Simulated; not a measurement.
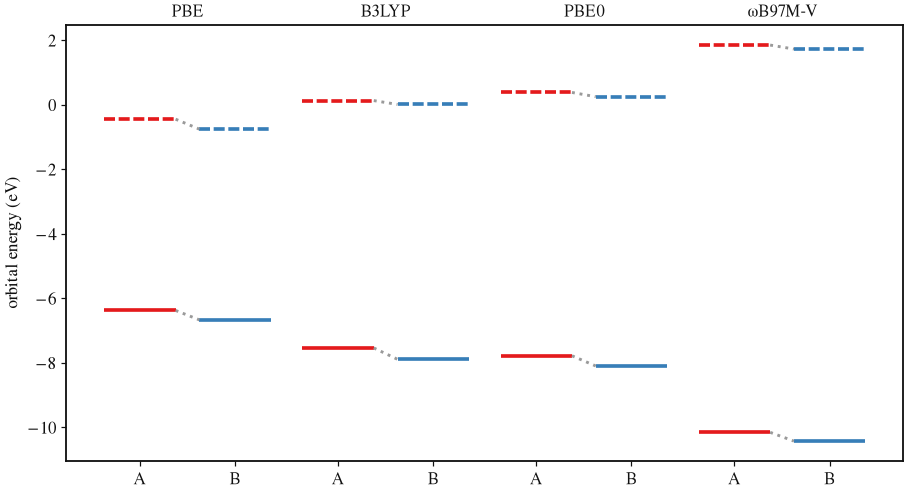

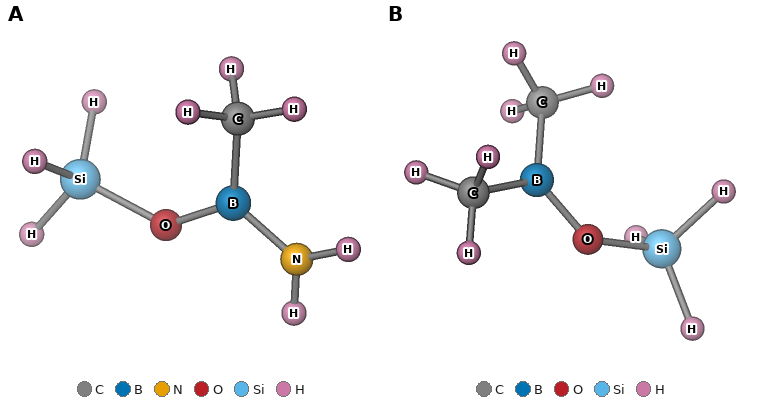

One change: A, CH₈BNOSi (SMILES CB(N)O[SiH3]), becomes B, C₂H₉BOSi (SMILES CB(C)O[SiH3]). NH₂ on B is replaced by CH₃. HOMO (solid) and LUMO (dashed) computed in def2-TZVPP at PBE0-D4/def2-TZVP geometries, both minima by their frequencies, gas phase. Empty levels above zero depend strongly on the basis.

### What does the change do to HOMO and LUMO?

PBE: the HOMO falls by 0.29 eV, the LUMO falls by 0.31 eV, and the separation goes from 5.93 to 5.91 eV. B3LYP: the HOMO falls by 0.35 eV, the LUMO falls by 0.12 eV, and the separation goes from 7.67 to 7.90 eV. PBE0: the HOMO falls by 0.32 eV, the LUMO falls by 0.13 eV, and the separation goes from 8.16 to 8.35 eV. ωB97M-V: the HOMO falls by 0.27 eV, the LUMO falls by 0.12 eV, and the separation goes from 12.00 to 12.15 eV.

### Do the functionals agree on the effect?

They agree on the direction for both levels; the HOMO shift lies between −0.35 and −0.27 eV and the LUMO shift between −0.31 and −0.12 eV, while the separations themselves differ by up to 6.2 eV between functionals.

Caveats: one conformer of each flexible molecule.
